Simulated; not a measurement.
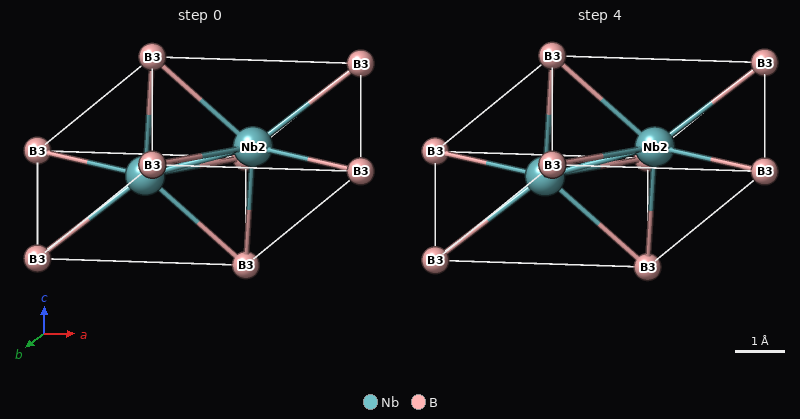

The structure of solid Nb2B (a generated structure, set up in P6/mmm) (coarse preliminary run) before (left) and after (right) a relaxation, at one scale.

Style: ball-and-stick. Shown: the cell of the calculation, from a free direction.

Theory: DFT PBE, scalar-relativistic, plane waves, PAW.

Input file:
```yaml
crystal:
  lattice:
    - [4.31615145, 0.0, 0.0]
    - [-2.15807573, 3.7378968, 0.0]
    - [0.0, 0.0, 2.64580084]
  atoms:
    - { symbol: Nb, position: [0.33333333, 0.66666667, 0.5] }
    - { symbol: Nb, position: [0.66666667, 0.33333333, 0.5] }
    - { symbol: B, position: [0.0, 0.0, 0.0] }
basis:
  ecutwfc: 420
kpoints:
  mp_grid: { grid: [6, 6, 6] }
hamiltonian:
  xc: pbe
scf:
  occupations: { method: gaussian, width: 0.1 }
  lower_state_search: "off"
output:
  forces: true
  stress: true
  eigenvalues: true
relax:
  adjacent_minimum: "off"
  f_tol: 0.04
  max_steps: 70
  cell: { stress_tol: 0.4 }
```

Command:
```bash
dft run input.yaml --threads 1 --pin off --max-ram 2048MiB --backend cpu --events-out ev --progress --plain --runs-dir out
```

Q: Summarise the run.

A: The energy falls by 18.6 meV per atom in 3 accepted moves (4 points after the start). All forces vanish by symmetry, so only the cell relaxes. The pressure goes from 8.57 to 0.04 GPa. At 1 point the geometry stayed and the basis and grid were re-selected for the new cell (energy shift of 0.3 meV per atom at most each time). The atoms keep their places relative to the cell (all moves are under 0.005 Å). The drawn cell changes as follows: a = b 4.316 → 4.397 Å (+1.9 %), c 2.646 → 2.673 Å (+1.0 %); the volume changes by +4.8 %. Among the contacts that change: Nb1–B3 2.821 → 2.869 Å, Nb1–Nb2 2.492 → 2.539 Å, Nb1–Nb1 2.646 → 2.673 Å. The space group stays P6/mmm (No. 191). The run took 8.5 s on 1 thread of AMD EPYC 7R43 64-Core Processor (Zen 3), with other jobs on the host, peak memory 0.37 GiB.

Limits of the set-up: the k-point mesh may be coarse for a cell with partly filled bands.
